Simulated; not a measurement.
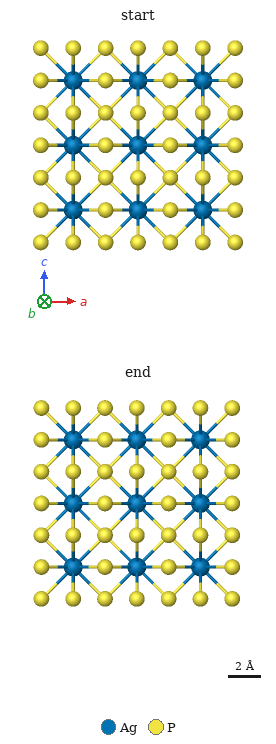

The structure of solid AgP₃ (built on the Cu3Au (L1_2)_221 type) (coarse preliminary run) before (top) and after (bottom) a relaxation, at one scale.

A ball-and-stick model of the cell of the calculation, repeated 2 × 1 × 2 with one cell outlined, seen along the b axis.

Case: Cu3Au (L1_2) type (Pm-3m, No. 221).

All numbers below come from DFT PBE, scalar-relativistic, plane waves, PAW. (plane-wave cutoff 420 eV; k-point mesh 4 × 4 × 4; occupations gaussian; smearing width 0.1 eV; no spin polarisation; cell and atoms relaxed; force threshold 0.04 eV/Å; at most 70 steps)

Q: Summarise the run.

A: Over 2 accepted moves (3 points after the start) the energy falls by 61.8 meV per cell of the calculation. All forces vanish by symmetry, so only the cell relaxes. The pressure goes from −4.83 to −0.28 GPa. At 1 point the geometry stayed and the basis and grid were re-selected for the new cell (energy shift of 0.8 meV per cell of the calculation at most each time). The atoms keep their places relative to the cell (all moves are under 0.005 Å). The drawn cell changes as follows: a = b = c 4.114 → 4.040 Å (−1.8 %); the volume changes by −5.3 %. Near-neighbour distances that change, for instance: Ag–P 2.909 → 2.856 Å. The space group stays Pm-3m (No. 221). The run took 5.3 s on 1 thread of Arm Neoverse V1, with other jobs on the host, peak memory 0.31 GiB.

Limits of the set-up: the k-point mesh is coarse for a cell with partly filled bands.
